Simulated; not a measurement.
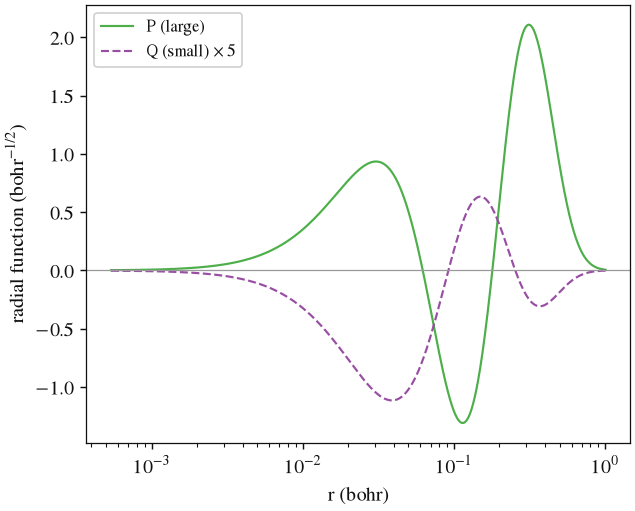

The Np⁴⁸⁺ ion in the configuration [Kr] 4d9 (4d3/2: 4, 4d5/2: 5). Level of theory: Dirac Kohn-Sham, PBE, spin-unpolarised, spherical densities, finite nucleus. Computed with the in-house radial solver.

The plot shows the large and small radial components of one occupied spinor.

Which spinor (n, l, j) is it?

Answer. It is 4p3/2. The spinor has κ = −2: the large component has l = 1 and 2 radial nodes (r = 0.0622 and 0.180 bohr), the small one has l = 2. The small component carries 0.40 % of the norm; ⟨r⟩ = 0.319 bohr and the eigenvalue is −3016 eV. The nodes of P give n − l − 1 and its extent picks the shell; Q has as many nodes as P for κ < 0 and one more for κ > 0.

Cost: the run behind this took 0.14 s of wall time on one thread (processor not recorded).
